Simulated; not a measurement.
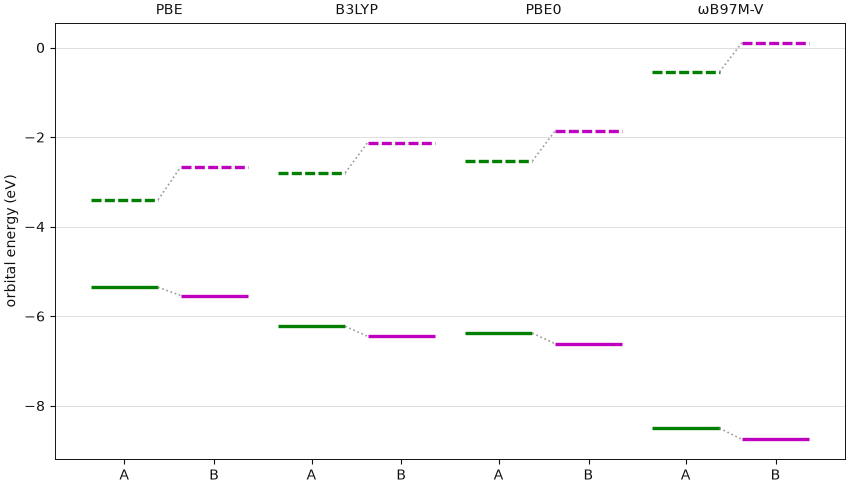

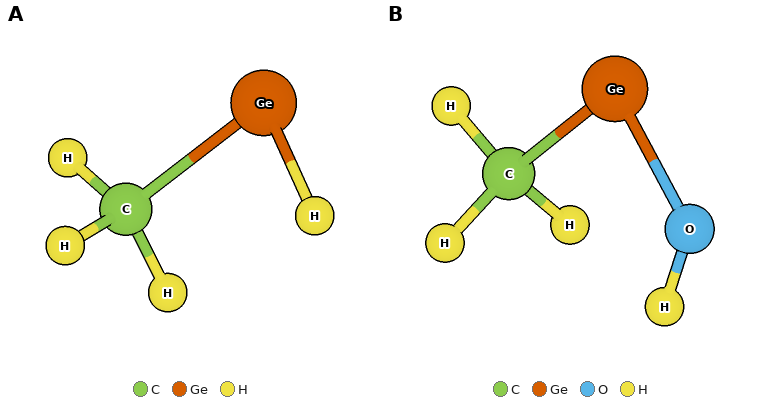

One change: A, CH₄Ge (SMILES [CH3][GeH]), becomes B, CH₄GeO (SMILES [CH3][Ge][OH]). H on Ge is replaced by OH. HOMO (solid) and LUMO (dashed) computed in def2-TZVPP at PBE0-D4/def2-TZVP geometries, both minima by their frequencies, gas phase. Empty levels above zero depend strongly on the basis.

What does the change do to HOMO and LUMO?

PBE: the HOMO falls by 0.19 eV, the LUMO rises by 0.73 eV, and the separation goes from 1.95 to 2.87 eV. B3LYP: the HOMO falls by 0.22 eV, the LUMO rises by 0.68 eV, and the separation goes from 3.43 to 4.33 eV. PBE0: the HOMO falls by 0.23 eV, the LUMO rises by 0.67 eV, and the separation goes from 3.84 to 4.74 eV. ωB97M-V: the HOMO falls by 0.25 eV, the LUMO rises by 0.65 eV, and the separation goes from 7.96 to 8.86 eV.

Do the functionals agree on the effect?

They agree on the direction for both levels; the HOMO shift lies between −0.25 and −0.19 eV and the LUMO shift between 0.65 and 0.73 eV, while the separations themselves differ by up to 6.0 eV between functionals.
